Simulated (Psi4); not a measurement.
**CCSD/def2-SVP run of CBrCl3 (bromotrichloromethane)**

What is the vertical singlet–triplet gap of CBrCl3 (bromotrichloromethane) at CCSD/def2-SVP? 

Program for the calculation: Psi4 1.11.

1 further run of the same task is left out (set aside as unsound or not needed).

## Step 1: The molecule

CBrCl3: 5 atoms, total charge 0, spin state singlet. SMILES: `ClC(Cl)(Cl)Br`. The shape is that of a PBE0-D4/def2-TZVP optimisation.

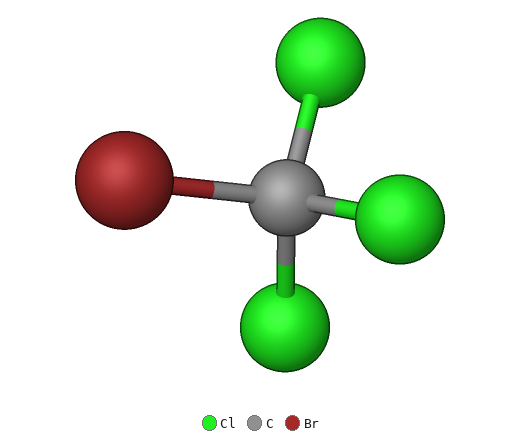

Viewed from a chosen angle; chlorine green, carbon grey, bromine red.

## Step 2: The energy at CCSD/def2-SVP

Input file job.inp:

```
memory 2.2 GB

molecule {
  Cl     0.187020    -0.494770     1.692190
  C     -0.024570    -0.031530     0.008500
  Cl    -1.695240     0.443310    -0.269970
  Cl     0.388290    -1.386010    -1.035110
  Br     1.144500     1.469020    -0.395610
  units angstrom
  symmetry c1
  no_reorient
  no_com
}

set {
  basis           def2-SVP
  puream          true
  e_convergence   1e-09
  d_convergence   1e-08
  scf_type        pk
  num_frozen_docc 25
}

energy("ccsd")
```

On the command line:

```
psi4 -i job.inp -o job.out -n 1
```

job.out:

```text
[...]
  Running in c1 symmetry.
[...]
  Nuclear repulsion =  621.286900105819655
[...]
  Multiplicity = 1
[...]
  Nalpha       = 46
  Nbeta        = 46
[...]
    Number of basis functions: 100
[...]
   @RHF iter   1: -3987.60177372722501   -1.32934e+00   1.17339e-02 ADIIS/DIIS
[...]
   @RHF iter  11: -3987.94448092754465   -6.73026e-11   9.93457e-09 DIIS
[...]
    Orbital Energies [Eh]
    ---------------------
    Doubly Occupied:
       1A   -490.005142     2A   -104.832736     3A   -104.832735
       4A   -104.832682     5A    -65.173957     6A    -58.546107
       7A    -58.544098     8A    -58.544098     9A    -11.475836
      10A    -10.597063    11A    -10.597062    12A    -10.597040
      13A     -9.865944    14A     -8.072020    15A     -8.072019
      16A     -8.071997    17A     -8.067935    18A     -8.067925
      19A     -8.067925    20A     -8.067920    21A     -8.067919
      22A     -8.067913    23A     -7.483534    24A     -7.472686
      25A     -7.472686    26A     -3.226420    27A     -3.221570
      28A     -3.221570    29A     -3.209594    30A     -3.209594
      31A     -1.268653    32A     -1.127158    33A     -1.127156
      34A     -1.050706    35A     -0.817433    36A     -0.653299
[...]
  @RHF Final Energy: -3987.94448092754465
   => Energetics <=
    Nuclear Repulsion Energy =            621.2869001058196545
    One-Electron Energy =               -6777.0502094375542583
    Two-Electron Energy =                2167.8188284041898442
    Total Energy =                      -3987.9444809275446460
[...]
 Multipole Moments:
 ------------------------------------------------------------------------------------
     Multipole            Electronic (a.u.)      Nuclear  (a.u.)        Total (a.u.)
 ------------------------------------------------------------------------------------
 L = 1.  Multiply by 2.5417464519 to convert [e a0] to [Debye]
 Dipole X            :        -39.4097738           39.4409842            0.0312104
 Dipole Y            :        -50.5847984           50.6248747            0.0400763
 Dipole Z            :         13.6226104          -13.6333913           -0.0107809
 Magnitude           :                                                    0.0519271
[...]
      * MP2 total energy                      = -3988.724178734337784
[...]
      * CCSD total energy                     = -3988.755045617367159
[...]
```

It took 38 s on 1 thread of AMD EPYC 7R43 (Zen 3), shared host; peak memory 0.68 GiB.

## Step 3: The triplet at the same level

Input file cbrcl3.xyz:

```xyz
5
CBrCl3
Cl     0.187020    -0.494770     1.692190
C     -0.024570    -0.031530     0.008500
Cl    -1.695240     0.443310    -0.269970
Cl     0.388290    -1.386010    -1.035110
Br     1.144500     1.469020    -0.395610
```

Input file cbrcl3_ase.py:

```python
import numpy as np
from ase.calculators.psi4 import Psi4
from ase.io import read

mol = read('cbrcl3.xyz')
calc = Psi4(atoms=mol, method='ccsd', basis='def2-SVP', memory='2200MB', num_threads=1, charge=0, multiplicity=3, label='cbrcl3', reference='uhf')
calc.psi4.set_options({'puream': True, 'e_convergence': 1e-09, 'd_convergence': 1e-08, 'scf_type': 'pk', 'num_frozen_docc': 25, 'maxiter': 100})
mol.calc = calc

print(f'energy: {mol.get_potential_energy():.6f} eV')
```

On the command line:

```
python cbrcl3_ase.py
```

cbrcl3.dat:

```text
[...]
  Running in c1 symmetry.
[...]
  Nuclear repulsion =  621.286900105819655
[...]
  Multiplicity = 3
[...]
  Nalpha       = 47
  Nbeta        = 45
[...]
    Number of basis functions: 100
[...]
   @UHF iter   1: -3987.34387095477450   -1.07143e+00   1.16150e-02 DIIS/ADIIS
[...]
   @UHF iter  20: -3987.77280693846342   -8.64020e-12   9.83529e-09 DIIS
[...]
   @S^2 Observed:                2.016877546E+00
[...]
    Orbital Energies [Eh]
    ---------------------
    Alpha Occupied:
       1A   -490.058301     2A   -104.816319     3A   -104.815606
       4A   -104.808282     5A    -65.225614     6A    -58.601447
       7A    -58.596953     8A    -58.593982     9A    -11.398969
      10A    -10.580331    11A    -10.579645    12A    -10.572603
      13A     -9.923033    14A     -8.055368    15A     -8.054645
      16A     -8.051827    17A     -8.051385    18A     -8.051128
      19A     -8.050714    20A     -8.047270    21A     -8.043874
      22A     -8.043836    23A     -7.547800    24A     -7.531279
      25A     -7.523003    26A     -3.283588    27A     -3.279261
      28A     -3.273557    29A     -3.263419    30A     -3.262303
      31A     -1.264709    32A     -1.126289    33A     -1.111637
      34A     -1.106473    35A     -0.842569    36A     -0.678763
[...]
  @UHF Final Energy: -3987.77280693846342
   => Energetics <=
    Nuclear Repulsion Energy =            621.2869001058196545
    One-Electron Energy =               -6776.4346557339158608
    Two-Electron Energy =                2167.3749486896326744
    Total Energy =                      -3987.7728069384634182
  UHF NO Occupations:
  HONO-2 :   45  A 1.9964404
  HONO-1 :   46  A 1.0000000
  HONO-0 :   47  A 1.0000000
  LUNO+0 :   48  A 0.0035596
  LUNO+1 :   49  A 0.0022103
[...]
 Multipole Moments:
 ------------------------------------------------------------------------------------
     Multipole            Electronic (a.u.)      Nuclear  (a.u.)        Total (a.u.)
 ------------------------------------------------------------------------------------
 L = 1.  Multiply by 2.5417464519 to convert [e a0] to [Debye]
 Dipole X            :          6.1323809           -5.7169253            0.4154557
 Dipole Y            :          7.8840591           -7.3379256            0.5461334
 Dipole Z            :         -2.1441710            1.9761202           -0.1680508
 Magnitude           :                                                    0.7064745
[...]
      * MP2 total energy                      = -3988.526159416079281
[...]
      * CCSD total energy                     = -3988.563741716752702
```

Standard output:

```text
energy: -108534.347659 eV
```

Wall time 2.5 min (1 thread of AMD EPYC 7R43 (Zen 3), shared host); peak memory 0.7 GiB.

## Step 4: What came out

Level: CCSD/def2-SVP, 25 core orbitals frozen.

```
                                                           quantity           value
                                              singlet: total energy  -3988.75505 Eh
                       singlet: HOMO energy (Hartree–Fock orbitals)       -11.71 eV
                       singlet: LUMO energy (Hartree–Fock orbitals)         2.56 eV
                     singlet: HOMO–LUMO gap (Hartree–Fock orbitals)        14.28 eV
              singlet: correlation energy (25 core orbitals frozen)      -810.6 mEh
                                             singlet: T1 diagnostic           0.008
                                              triplet: total energy  -3988.56374 Eh
triplet: HOMO energy (Hartree–Fock orbitals) (highest over α and β)        -7.23 eV
 triplet: LUMO energy (Hartree–Fock orbitals) (lowest over α and β)        -2.09 eV
              triplet: correlation energy (25 core orbitals frozen)      -790.9 mEh
                         triplet: ⟨S²⟩ of the reference determinant           2.017
                                             triplet: T1 diagnostic           0.020
                   vertical energy of the triplet above the singlet        5.206 eV
```

**Reading.** At this shape the triplet lies 5.21 eV (120 kcal/mol) above the singlet. With no_com the log's rotational constants are taken about the origin, not the centre of mass, so they aren't the molecule's.
